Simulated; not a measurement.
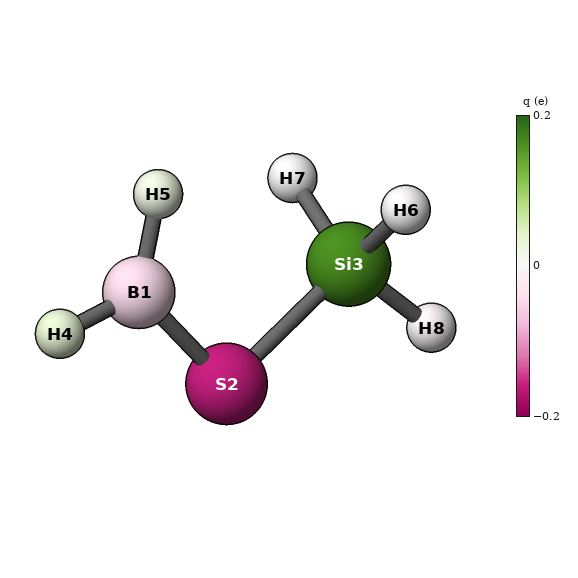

Atoms are coloured by their Mulliken charges. The geometry was computed by an optimisation with PBE0-D4/def2-TZVP. No frequency run is at hand to confirm it as a minimum. Method: RKS PBE0-D4/def2-TZVP.

List the Mulliken charges.

```tsv
atom	value (e)
B1	−0.04
S2	−0.16
Si3	0.16
H4	0.03
H5	0.02
H6	0.00
H7	0.00
H8	−0.01
```

Mulliken values depend strongly on the basis set and can even reverse the polarity of a bond.

The PBE0-D4/def2-TZVP relaxation behind this (8 atoms in its input) needed 22 s (wall time) on 2 threads of Arm Neoverse V1. The host was shared, so the time is rough. The program was a development build.
